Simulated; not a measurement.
**CH6O4Ti (SMILES C[O][Ti]([OH])([OH])[OH]): density, localisation and related maps**

```
atom    x (Å)    y (Å)    z (Å)
   C   1.7780   0.9702  -0.8813
   O   0.5177   0.6561  -0.4011
   O  -2.0045   1.6280   0.7179
   O  -1.5784   1.5811  -2.1643
   O  -1.8834  -0.9372  -0.7139
  Ti  -1.2363   0.7319  -0.6250
   H   1.7200   1.5590  -1.8150
   H   2.3565   0.0521  -1.0874
   H   2.3413   1.5629  -0.1387
   H  -1.6311   1.9564   1.5401
   H  -1.8043   1.1983  -3.0167
   H  -2.6731  -1.2857  -0.2903
```

Geometry: PBE0-D4/def2-SVP.

The calculation used isolated molecule in a Gaussian basis; Kohn-Sham density functional theory, functional PBE0.

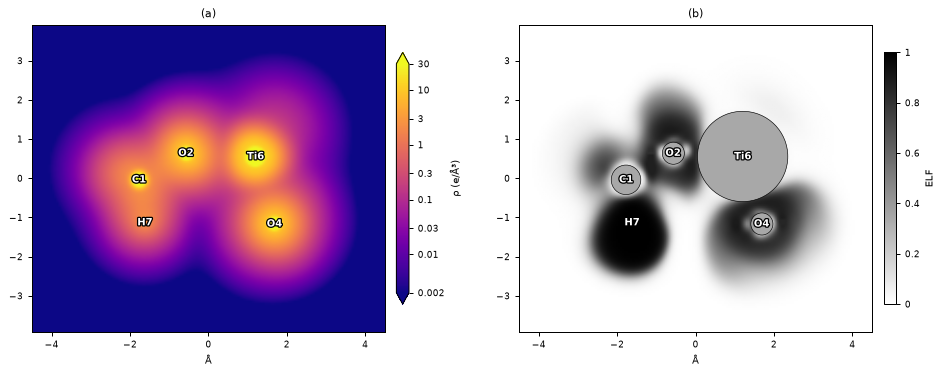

Figure 1. (a) electron density; (b) electron localisation function on the plane of atoms C1, O2 and Ti6. Grey discs cover the atomic cores in the ELF map.

**What does the map show?**

The section cuts through C, O, Ti and H sites. C–O (1.38 Å): the density is about 2.1 e/Å³ at the midpoint, with its minimum of 1.8 e/Å³ about 0.5 Å from C; the ELF peaks at about 0.90 between the atoms, as expected for a polar covalent bond. Ti–O (1.77 Å): ρ is about 1.1 e/Å³ halfway; the ELF peaks at about 0.80 in the valence shell of O, 0.6 Å from its nucleus, and drops to about 0.25 between the two atoms. C–H (1.11 Å): ρ is about 1.9 e/Å³ halfway; the ELF climbs to about 1 towards the hydrogen, as it does in any bond to H (an ordinary covalent bond to hydrogen).

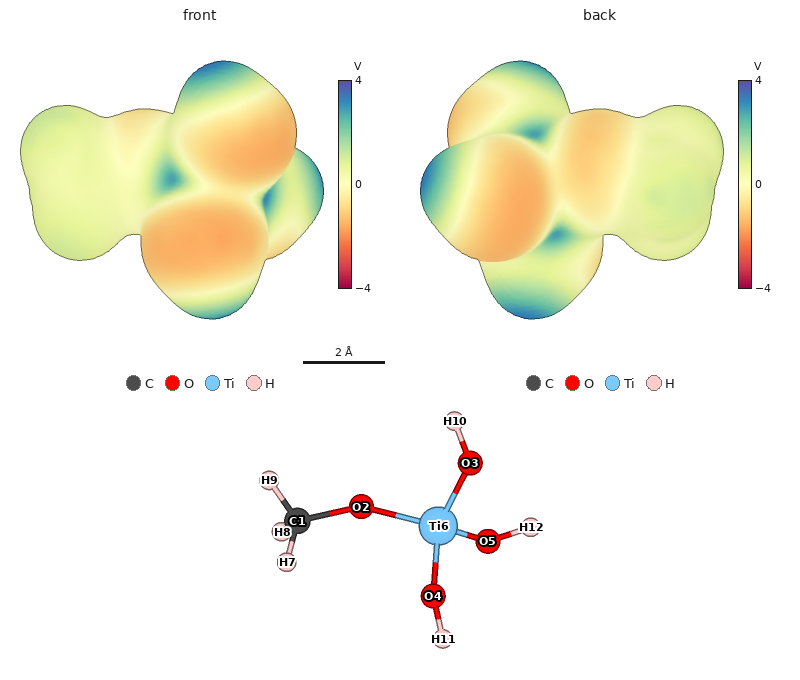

Figure 2. The molecular electrostatic potential painted on the density surface at 0.004 e/bohr³, seen from the front and from behind; the colour scale runs from red (negative) to blue (positive). The bare structure is drawn below in the same view.

**Describe the electrostatic potential map.**

The most negative region (about −1.6 V, or −37 kcal/mol for a unit charge) lies over O3, O4 and O5, the most positive (about +3.3 V, or +76 kcal/mol for a unit charge) over H10, H11 and H12.

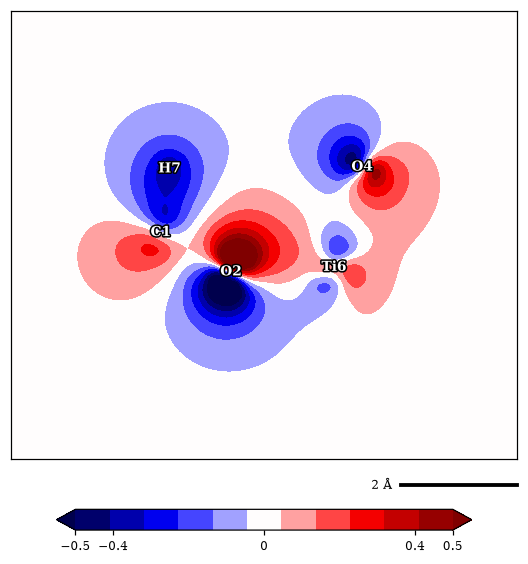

Figure 3. The HOMO−1 on the plane of atoms O2, C1 and H7 (values in Å⁻³ᐟ²; the overall sign is arbitrary).

**Describe this orbital and give its energy.**

By Hirshfeld shares it lies mainly on O2 (about 45 %), C1 (about 15 %), Ti6 (about 10 %), H9 (about 10 %), O4 (about 10 %) and H7 (about 5 %). Its energy is −8.46 eV.

The run behind this (12 atoms in its input) took 9.3 s of wall time on 2 threads of Arm Neoverse V2. Launch command: `dft run input.yaml --threads 2 --pin off --max-ram 6090MiB --events-out events.jsonl --progress --plain --runs-dir runs`. The host was shared, and the program was a development build.
